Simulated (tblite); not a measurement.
C₃H₉AlF₂O: geometry relaxation (part 1 of 2)

- system: C₃H₉AlF₂O
- method: GFN2-xTB geometry optimisation, gas phase (tblite 0.8.0)

It belongs to a series of runs on one base structure; here: H on C replaced by CHF2.

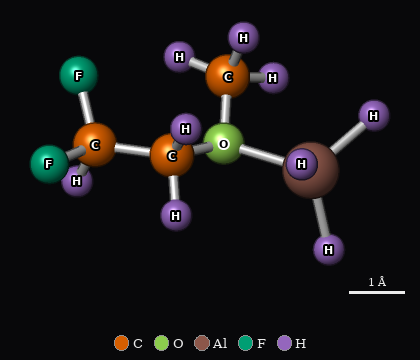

The input geometry (ball-and-stick view, seen at a tilt). Sticks mark near contacts. Bond lengths as drawn: Al–H 1.58 to 1.61 Å, Al–O 1.85 Å, C–C 1.49 Å, C–F 1.37 to 1.40 Å, C–H 1.10 to 1.14 Å and C–O 1.35 to 1.37 Å.

## Input file
```
{"job": {"kind": "relax", "xc": "GFN2-xTB", "basis": "xTB"}, "charge": 0, "multiplicity": 1}
C     -0.439200     1.449200     0.027200
O     -0.297400     0.176600     0.459700
Al    -1.890100    -0.749200     0.351200
C      0.639700    -0.602900    -0.162800
C      2.052200    -0.147000    -0.109200
F      2.273300     1.075800    -0.695300
F      2.884500    -1.107000    -0.707400
H     -1.255800     1.922600     0.666500
H      0.437200     2.113600     0.121000
H     -0.813900     1.429800    -1.020300
H     -1.783400    -1.737400    -0.897200
H     -2.102100    -1.504000     1.722000
H     -3.114100     0.258100     0.082000
H      0.631100    -1.596000     0.398800
H      0.313200    -0.913000    -1.189900
H      2.457400    -0.060400     0.942100
```

The first line tells a small driver script what to run in tblite; the rest is the geometry in Å.

Hardware: 1 CPU thread, shared host.

Command:
```bash
OMP_NUM_THREADS=1 python <driver script> task.json out
```

## Output
```
step      E/eV     max force
  0    -696.63410    3.408
  1    -697.04572    2.150
  2    -697.17549    1.401
  3    -697.27352    0.709
  4    -697.33396    0.449
  5    -697.35482    0.359
  6    -697.36563    0.323
  7    -697.37671    0.238
  8    -697.38459    0.236
  9    -697.39049    0.183
 10    -697.39716    0.197
 11    -697.40581    0.217
 12    -697.41448    0.241
 13    -697.42193    0.246
 14    -697.42891    0.252
 15    -697.43599    0.297
 16    -697.44303    0.298
 17    -697.45170    0.307
 18    -697.46518    0.366
 19    -697.49006    0.598
 20    -697.53283    0.992
 21    -697.57060    0.631
 22    -697.61231    0.431
 23    -697.62093    0.526
 24    -697.64667    0.489
 25    -697.65682    0.241
 26    -697.66586    0.237
 27    -697.67164    0.229
 28    -697.67868    0.240
 29    -697.68537    0.194
 30    -697.69110    0.177
 31    -697.69630    0.184
 32    -697.70249    0.250
 33    -697.70859    0.227
 34    -697.71334    0.148
 35    -697.71705    0.142
 36    -697.72040    0.165
 37    -697.72381    0.179
 38    -697.72799    0.180
 39    -697.73434    0.184
 40    -697.73985    0.203
 41    -697.74623    0.202
 42    -697.75099    0.173
 43    -697.75465    0.157
 44    -697.75782    0.152
 45    -697.76099    0.177
 46    -697.76417    0.149
 47    -697.76663    0.125
 48    -697.76843    0.144
 49    -697.77038    0.159
 50    -697.77328    0.142
 51    -697.77669    0.164
 52    -697.78005    0.161
 53    -697.78267    0.118
 54    -697.78492    0.103
 55    -697.78718    0.100
 56    -697.78906    0.128
 57    -697.79024    0.111
 58    -697.79130    0.082
 59    -697.79277    0.077
 60    -697.79459    0.098
 61    -697.79606    0.072
 62    -697.79691    0.059
 63    -697.79746    0.079
 64    -697.79810    0.067
 65    -697.79890    0.075
 66    -697.79972    0.062
 67    -697.80042    0.065
 68    -697.80110    0.068
 69    -697.80193    0.078
 70    -697.80310    0.097
 71    -697.80454    0.126
 72    -697.80614    0.130
 73    -697.80731    0.097
 74    -697.80851    0.077
 75    -697.80912    0.063
 76    -697.80958    0.052
 77    -697.81011    0.045
 78    -697.81056    0.039
 79    -697.81086    0.041
 80    -697.81113    0.037
 81    -697.81138    0.032
 82    -697.81162    0.033
 83    -697.81186    0.044
 84    -697.81211    0.045
 85    -697.81232    0.028
 86    -697.81246    0.026
 87    -697.81256    0.027
 88    -697.81263    0.025
 89    -697.81269    0.022
 90    -697.81276    0.019
 91    -697.81282    0.019
 92    -697.81287    0.011
 93    -697.81289    0.010
```

## Trajectory as extended XYZ (Å, eV, eV/Å), 30 of the 94 frames kept, from step=0 to step=93
```
16
Properties=species:S:1:pos:R:3:forces:R:3 step=0 energy=-696.63410
C    -0.4392    1.4492    0.0272   -1.4310   3.0160  -0.6850
O    -0.2974    0.1766    0.4597    0.1190  -0.9870   1.6610
Al   -1.8901   -0.7492    0.3512   -2.6100  -1.1170   0.1320
C     0.6397   -0.6029   -0.1628    0.0860  -2.7940  -0.7200
C     2.0522   -0.1470   -0.1092    2.2180   0.1460   0.5410
F     2.2733    1.0758   -0.6953    0.0700  -1.0010  -0.0760
F     2.8845   -1.1070   -0.7074   -1.0030   1.2700   0.2960
H    -1.2558    1.9226    0.6665    0.7030  -0.5360  -0.7060
H     0.4372    2.1136    0.1210   -0.0840  -0.4520  -0.0510
H    -0.8139    1.4298   -1.0203    0.2420   0.4420   0.2840
H    -1.7834   -1.7374   -0.8972    0.4720   0.2020   0.0270
H    -2.1021   -1.5040    1.7220    0.6280   0.1970   0.0280
H    -3.1141    0.2581    0.0820    0.6220   0.2320   0.0520
H     0.6311   -1.5960    0.3988   -0.0720   0.7510  -0.3790
H     0.3132   -0.9130   -1.1899    0.3800   0.5620   0.1860
H     2.4574   -0.0604    0.9421   -0.3390   0.0690  -0.5890
16
Properties=species:S:1:pos:R:3:forces:R:3 step=3 energy=-697.27352
C    -0.4716    1.5078    0.0118    0.2670  -0.6440   0.1270
O    -0.2877    0.1649    0.5042   -0.0430   0.0780  -0.2880
Al   -2.0319   -0.8129    0.3558   -0.4940  -0.4050  -0.0600
C     0.6530   -0.6638   -0.1691   -0.2050   0.4970   0.2560
C     2.0969   -0.1559   -0.0905   -0.4810  -0.0020   0.0600
F     2.2818    1.0321   -0.7081    0.0590  -0.0440  -0.2030
F     2.8638   -1.0580   -0.7088    0.4540  -0.2090  -0.2900
H    -1.2474    1.9146    0.6456   -0.2380   0.1610   0.0320
H     0.4368    2.0972    0.1163    0.0480  -0.0080  -0.0510
H    -0.8079    1.4597   -1.0204   -0.0160   0.2270  -0.1650
H    -1.7560   -1.7271   -0.8973    0.1470   0.0150  -0.0430
H    -2.0645   -1.4969    1.7319    0.2680  -0.0790   0.3010
H    -3.0838    0.2790    0.0844   -0.0440   0.3850  -0.0090
H     0.6272   -1.5944    0.3923   -0.0540  -0.3370   0.0380
H     0.3339   -0.8852   -1.1970    0.2470   0.2640  -0.0160
H     2.4497   -0.0521    0.9374    0.0850   0.1000   0.3110
16
Properties=species:S:1:pos:R:3:forces:R:3 step=6 energy=-697.36563
C    -0.4688    1.4891    0.0130   -0.0580   0.0720  -0.0390
O    -0.2964    0.1625    0.5011   -0.2760  -0.1520  -0.0720
Al   -2.1208   -0.8684    0.3540    0.1830   0.0800   0.0370
C     0.6458   -0.6575   -0.1533    0.0420  -0.0430   0.0030
C     2.0911   -0.1621   -0.0813    0.1210   0.0290   0.0110
F     2.2867    1.0117   -0.7280   -0.0710   0.0150  -0.0200
F     2.8831   -1.0510   -0.7225   -0.0350  -0.0590   0.1620
H    -1.2566    1.9203    0.6352    0.0740  -0.0400  -0.0860
H     0.4390    2.0875    0.1112   -0.0100  -0.0920   0.0290
H    -0.8041    1.4881   -1.0290    0.0630  -0.0070   0.0320
H    -1.7356   -1.7241   -0.9018   -0.0520  -0.0870  -0.0540
H    -2.0275   -1.5021    1.7619    0.0800  -0.0890   0.1360
H    -3.0787    0.3206    0.0851   -0.1150   0.1300   0.0270
H     0.6191   -1.6142    0.3876   -0.0930   0.0530  -0.1230
H     0.3637   -0.8497   -1.1987    0.1210   0.1750   0.0310
H     2.4524   -0.0416    0.9541    0.0260   0.0140  -0.0740
16
Properties=species:S:1:pos:R:3:forces:R:3 step=10 energy=-697.39716
C    -0.4746    1.4823    0.0077    0.0130  -0.0750  -0.0190
O    -0.3425    0.1403    0.4754    0.1460   0.0900  -0.0660
Al   -2.1077   -0.8612    0.3646   -0.0650   0.0080   0.0420
C     0.6468   -0.6528   -0.1498   -0.0820   0.0510  -0.0790
C     2.0958   -0.1575   -0.0724   -0.1440   0.0060   0.0770
F     2.2762    1.0077   -0.7388    0.0310  -0.0390  -0.0150
F     2.8822   -1.0632   -0.6930   -0.0330  -0.0200   0.0530
H    -1.2552    1.9205    0.6215   -0.0990   0.0500   0.0260
H     0.4418    2.0616    0.1200    0.0430  -0.1040   0.0770
H    -0.7917    1.4951   -1.0347    0.0080   0.0300  -0.1070
H    -1.7444   -1.7402   -0.9102   -0.0780   0.0400   0.1070
H    -1.9992   -1.5197    1.7914    0.0660   0.0510  -0.1130
H    -3.0953    0.3498    0.0952    0.1080  -0.1300   0.1020
H     0.5983   -1.6175    0.3629   -0.0150  -0.0740  -0.0500
H     0.3976   -0.8053   -1.2038    0.0510   0.0130  -0.1590
H     2.4643   -0.0309    0.9525    0.0530   0.1050   0.1230
16
Properties=species:S:1:pos:R:3:forces:R:3 step=13 energy=-697.42193
C    -0.4846    1.4774   -0.0050    0.0860  -0.0490   0.0090
O    -0.3650    0.1300    0.4440   -0.0370   0.0180  -0.0130
Al   -2.1108   -0.8518    0.3857    0.0640  -0.2220  -0.0850
C     0.6398   -0.6500   -0.1657   -0.0730   0.0840  -0.0290
C     2.0841   -0.1515   -0.0458    0.0180  -0.0310  -0.0400
F     2.2713    0.9912   -0.7506    0.0460   0.0310   0.0300
F     2.8666   -1.0734   -0.6460    0.0950  -0.1150   0.0090
H    -1.2676    1.9261    0.6078    0.0270  -0.0470  -0.1020
H     0.4518    2.0132    0.1447   -0.0220   0.0910   0.0040
H    -0.7755    1.5080   -1.0587    0.0350   0.0610   0.0470
H    -1.7696   -1.7488   -0.8970   -0.0970   0.1030   0.1600
H    -1.9562   -1.5262    1.7969    0.0370   0.0630  -0.0510
H    -3.0884    0.3506    0.1278    0.0060  -0.0290   0.1060
H     0.5730   -1.6292    0.3236   -0.0040   0.0270  -0.1480
H     0.4412   -0.7573   -1.2411    0.0000  -0.0670   0.0230
H     2.4823    0.0008    0.9677   -0.1800   0.0820   0.0780
16
Properties=species:S:1:pos:R:3:forces:R:3 step=16 energy=-697.44303
C    -0.4818    1.4713   -0.0146   -0.0080   0.1360  -0.0080
O    -0.3845    0.1240    0.4171   -0.0340  -0.0750  -0.0470
Al   -2.1080   -0.8718    0.3936   -0.0230   0.1000   0.0920
C     0.6288   -0.6398   -0.1853    0.1520  -0.1070  -0.0400
C     2.0773   -0.1511   -0.0293    0.0740   0.0000  -0.0390
F     2.2770    0.9795   -0.7545    0.0930  -0.0370   0.0270
F     2.8644   -1.0939   -0.6028   -0.0060   0.0770   0.1460
H    -1.2745    1.9237    0.5821    0.0310  -0.0390  -0.0530
H     0.4577    1.9896    0.1660   -0.0090   0.1570  -0.0170
H    -0.7561    1.5275   -1.0721    0.0870   0.0250   0.0400
H    -1.8049   -1.7428   -0.8649   -0.0170  -0.1240  -0.1480
H    -1.9153   -1.5219    1.7925    0.0520  -0.0510   0.1100
H    -3.0789    0.3417    0.1724   -0.0280  -0.0230   0.0820
H     0.5523   -1.6346    0.2696   -0.0040   0.0320  -0.0800
H     0.4732   -0.7301   -1.2704   -0.0890  -0.0040   0.0390
H     2.4655    0.0374    0.9891   -0.2710  -0.0670  -0.1050
16
Properties=species:S:1:pos:R:3:forces:R:3 step=19 energy=-697.49006
C    -0.4680    1.4745   -0.0379    0.0420  -0.0870  -0.0290
O    -0.4372    0.0980    0.3277    0.4730   0.3270  -0.1630
Al   -2.0946   -0.8950    0.4363   -0.1020   0.1640   0.1690
C     0.6272   -0.6288   -0.2431   -0.1950  -0.0380  -0.1770
C     2.0665   -0.1497   -0.0027   -0.3100  -0.0030   0.0130
F     2.3166    0.9484   -0.7605    0.1550  -0.0730  -0.0760
F     2.8707   -1.1336   -0.4618    0.1040   0.1710   0.1200
H    -1.2889    1.9116    0.5107   -0.1830   0.1110   0.2170
H     0.4678    1.9748    0.2140   -0.0710   0.0080   0.0330
H    -0.6838    1.5820   -1.0983    0.1320   0.0240  -0.1880
H    -1.8975   -1.7641   -0.8289    0.0200  -0.2210  -0.2610
H    -1.8011   -1.5291    1.8183    0.0810  -0.1260   0.1820
H    -3.0712    0.3212    0.3027   -0.0660   0.0280   0.0610
H     0.5023   -1.6468    0.1198    0.1120  -0.1780   0.1880
H     0.5289   -0.6628   -1.3321   -0.1150   0.0470  -0.2140
H     2.3549    0.1082    1.0243   -0.0760  -0.1550   0.1250
16
Properties=species:S:1:pos:R:3:forces:R:3 step=22 energy=-697.61231
C    -0.4356    1.4986   -0.0906   -0.0450  -0.0140  -0.0980
O    -0.4540    0.0987    0.1483   -0.0520   0.0170   0.2350
Al   -2.0745   -0.9250    0.5375    0.2670  -0.2250  -0.2120
C     0.6187   -0.6299   -0.3964   -0.0990   0.3060  -0.1740
C     2.0169   -0.1548    0.0432   -0.3320  -0.0540  -0.1270
F     2.4334    0.8659   -0.7587   -0.0490  -0.1350   0.1070
F     2.8857   -1.1622   -0.1554    0.1110   0.0530   0.1700
H    -1.3293    1.8907    0.3926    0.0560   0.0040   0.0760
H     0.4651    1.9801    0.3058   -0.1750  -0.1080   0.0230
H    -0.5149    1.6922   -1.1590    0.1080   0.0780  -0.1570
H    -2.0835   -1.8299   -0.7855    0.0600   0.0960   0.2090
H    -1.5754   -1.5507    1.8782    0.0970  -0.0890   0.0320
H    -3.0590    0.2597    0.5805   -0.1770   0.2560   0.0380
H     0.4344   -1.6769   -0.1523    0.1410  -0.0370   0.3150
H     0.5902   -0.5569   -1.4816    0.0480   0.0700  -0.4230
H     2.0741    0.2093    1.0820    0.0410  -0.2180  -0.0130
16
Properties=species:S:1:pos:R:3:forces:R:3 step=26 energy=-697.66586
C    -0.4337    1.5046   -0.1161   -0.0120  -0.0260  -0.0220
O    -0.4632    0.1008    0.1032   -0.0370   0.0090  -0.0950
Al   -2.0442   -0.9411    0.5554   -0.0480   0.0640   0.0450
C     0.6061   -0.6191   -0.4619    0.0850   0.0680   0.0030
C     1.9841   -0.1621    0.0504    0.0550  -0.0320   0.0300
F     2.4620    0.8312   -0.7463   -0.0350  -0.0150   0.0790
F     2.8850   -1.1641   -0.0420   -0.1760   0.0400   0.0320
H    -1.3355    1.8861    0.3605   -0.0110   0.0270  -0.0510
H     0.4475    1.9680    0.3368   -0.0760  -0.0520  -0.0110
H    -0.4541    1.7289   -1.1863    0.0120   0.0010   0.0450
H    -2.1334   -1.8416   -0.7497    0.1090   0.0430   0.1100
H    -1.4967   -1.5660    1.8918    0.1000  -0.0490  -0.0940
H    -3.0637    0.2556    0.6691    0.0890   0.0050  -0.0100
H     0.4296   -1.6712   -0.2113    0.0620   0.0620   0.0930
H     0.6119   -0.5180   -1.5556   -0.0300   0.0220  -0.0090
H     1.9908    0.2166    1.0906   -0.0860  -0.1670  -0.1450
16
Properties=species:S:1:pos:R:3:forces:R:3 step=29 energy=-697.68537
C    -0.4338    1.5068   -0.1344    0.0140  -0.0010   0.0030
O    -0.4768    0.0994    0.0555    0.0850   0.1080  -0.1260
Al   -2.0293   -0.9419    0.5765   -0.0010   0.0760   0.1220
C     0.6058   -0.6071   -0.5068   -0.0040  -0.0260   0.0440
C     1.9681   -0.1692    0.0539   -0.0920   0.0300  -0.0150
F     2.4817    0.8152   -0.7275    0.0820   0.0030   0.0940
F     2.8654   -1.1752    0.0367   -0.1490   0.0010  -0.1250
H    -1.3426    1.8859    0.3260   -0.1030   0.0360  -0.0620
H     0.4297    1.9610    0.3587   -0.0180  -0.0710  -0.0120
H    -0.4120    1.7557   -1.1990   -0.0300  -0.0160   0.0410
H    -2.1521   -1.8410   -0.7055    0.0780  -0.0370  -0.0380
H    -1.4268   -1.5813    1.8811    0.0970  -0.0230  -0.0600
H    -3.0485    0.2469    0.7318    0.0820   0.0330  -0.0090
H     0.4364   -1.6531   -0.2435   -0.0290  -0.1150  -0.0260
H     0.6179   -0.4953   -1.6029    0.0180  -0.0150   0.1430
H     1.9092    0.2023    1.0880   -0.0310   0.0190   0.0260
16
Properties=species:S:1:pos:R:3:forces:R:3 step=32 energy=-697.70249
C    -0.4379    1.5093   -0.1530   -0.0470   0.0570  -0.0290
O    -0.4951    0.1023   -0.0075   -0.0800  -0.0460   0.1490
Al   -2.0164   -0.9332    0.6134    0.1960  -0.0950  -0.1230
C     0.6033   -0.6003   -0.5381   -0.1250  -0.0440   0.0010
C     1.9441   -0.1697    0.0645   -0.0760  -0.0220   0.0350
F     2.5066    0.8012   -0.6989    0.0490  -0.0150   0.1070
F     2.8183   -1.1936    0.0907   -0.0250  -0.0160  -0.1260
H    -1.3641    1.8910    0.2778    0.0240  -0.0250  -0.0440
H     0.4157    1.9308    0.3818   -0.0360   0.0380  -0.0120
H    -0.3794    1.7809   -1.2085    0.0100   0.0420  -0.0390
H    -2.1583   -1.8432   -0.6634    0.0190  -0.0120  -0.0220
H    -1.3382   -1.5984    1.8607    0.0740   0.0200   0.0410
H    -3.0181    0.2486    0.7906   -0.0120   0.1210   0.0470
H     0.4295   -1.6525   -0.2871   -0.0390   0.0180  -0.0770
H     0.6407   -0.4667   -1.6277    0.0500  -0.0820   0.0180
H     1.8416    0.2025    1.0933    0.0180   0.0630   0.0720
16
Properties=species:S:1:pos:R:3:forces:R:3 step=35 energy=-697.71705
C    -0.4455    1.5133   -0.1730   -0.0240  -0.0050  -0.0330
O    -0.5207    0.1038   -0.0492   -0.0130   0.0060   0.0530
Al   -1.9789   -0.9349    0.6320   -0.0120   0.0230  -0.0520
C     0.5860   -0.5950   -0.5613    0.0600   0.0540   0.0410
C     1.9127   -0.1729    0.0812    0.0650  -0.0360   0.0880
F     2.5317    0.7864   -0.6566   -0.1210  -0.0280   0.0680
F     2.7684   -1.2132    0.1177   -0.0310  -0.0090  -0.0020
H    -1.3833    1.8941    0.2289    0.0080   0.0090   0.0190
H     0.3969    1.9062    0.3996   -0.0700   0.1110  -0.0320
H    -0.3506    1.8071   -1.2204    0.0310  -0.0070  -0.0290
H    -2.1614   -1.8479   -0.6304   -0.0050  -0.0450  -0.0730
H    -1.2476   -1.6097    1.8470    0.0620   0.0490   0.0450
H    -2.9880    0.2647    0.8480    0.1230  -0.0510   0.0270
H     0.4142   -1.6537   -0.3383   -0.0700   0.0390  -0.0100
H     0.6694   -0.4514   -1.6442   -0.0410  -0.0250  -0.0870
H     1.7892    0.2120    1.1076    0.0360  -0.0870  -0.0240
16
Properties=species:S:1:pos:R:3:forces:R:3 step=38 energy=-697.72799
C    -0.4512    1.5214   -0.1891    0.0240   0.0270   0.0170
O    -0.5256    0.1115   -0.0611    0.0960   0.0840  -0.1270
Al   -1.9489   -0.9371    0.6321   -0.0530  -0.0370   0.0910
C     0.5802   -0.5871   -0.5768    0.0010  -0.0190  -0.0220
C     1.8964   -0.1829    0.0956   -0.0320  -0.0230  -0.0610
F     2.5391    0.7776   -0.6137   -0.0740   0.0900  -0.0190
F     2.7409   -1.2280    0.1321    0.0390  -0.0940   0.0690
H    -1.3938    1.8955    0.2020   -0.0790   0.0480  -0.0280
H     0.3707    1.9277    0.4032   -0.0020   0.0460  -0.0120
H    -0.3255    1.8226   -1.2320   -0.0390  -0.0650  -0.0080
H    -2.1633   -1.8578   -0.6233    0.0060  -0.0130  -0.0550
H    -1.1852   -1.6066    1.8430    0.0330   0.0650  -0.0390
H    -2.9503    0.2622    0.8914    0.1110  -0.0630  -0.0090
H     0.4010   -1.6452   -0.3666   -0.0900  -0.0460   0.0710
H     0.6660   -0.4613   -1.6654   -0.0070   0.1120   0.0590
H     1.7419    0.1964    1.1170    0.0690  -0.1120   0.0720
16
Properties=species:S:1:pos:R:3:forces:R:3 step=42 energy=-697.75099
C    -0.4719    1.5482   -0.2290   -0.0130   0.0280  -0.0260
O    -0.5443    0.1390   -0.1233   -0.0710  -0.0180   0.0680
Al   -1.8841   -0.9532    0.6556    0.1160  -0.0170  -0.0290
C     0.5601   -0.5742   -0.6099   -0.0660  -0.0190   0.0250
C     1.8512   -0.2146    0.1263   -0.0160  -0.0490   0.0540
F     2.5263    0.7749   -0.5114    0.0220  -0.1020  -0.0450
F     2.6629   -1.2887    0.1699    0.1300   0.0940  -0.0660
H    -1.4393    1.9152    0.1147    0.0230   0.0000  -0.0860
H     0.3092    1.9596    0.4110    0.0560   0.0160  -0.0020
H    -0.2874    1.8445   -1.2626   -0.0530   0.0440  -0.0490
H    -2.1489   -1.8749   -0.6022   -0.0210   0.0280   0.0490
H    -1.0097   -1.5865    1.8096   -0.0040   0.0000  -0.0240
H    -2.8248    0.2589    0.9854   -0.0840  -0.0290   0.0110
H     0.3392   -1.6302   -0.4104   -0.0270   0.0340   0.0000
H     0.6813   -0.4346   -1.6926    0.0530   0.0860   0.0570
H     1.6725    0.1256    1.1574   -0.0450  -0.0960   0.0620
16
Properties=species:S:1:pos:R:3:forces:R:3 step=45 energy=-697.76099
C    -0.4764    1.5571   -0.2380    0.0100  -0.0120  -0.0340
O    -0.5530    0.1473   -0.1199    0.0660   0.0470   0.0290
Al   -1.8627   -0.9651    0.6520   -0.0770   0.1560   0.0300
C     0.5475   -0.5746   -0.6014    0.0910   0.0670   0.0740
C     1.8442   -0.2309    0.1382    0.0430   0.0130   0.0440
F     2.5117    0.7660   -0.5001   -0.0340  -0.0380   0.0290
F     2.6748   -1.2907    0.1547    0.0100   0.0020  -0.0630
H    -1.4471    1.9229    0.0900   -0.0210   0.0370  -0.0050
H     0.3035    1.9760    0.4029   -0.0140  -0.0300  -0.0590
H    -0.2966    1.8470   -1.2747    0.0050   0.0130  -0.0350
H    -2.1440   -1.8773   -0.6071    0.0020  -0.0010   0.0480
H    -0.9826   -1.5752    1.8070    0.0330  -0.0620  -0.0060
H    -2.8080    0.2559    0.9926   -0.0410  -0.1190  -0.0110
H     0.3116   -1.6271   -0.4095   -0.0060  -0.0110  -0.0440
H     0.6924   -0.4114   -1.6771   -0.0170  -0.0030   0.0090
H     1.6772    0.0891    1.1791   -0.0490  -0.0590  -0.0060
```
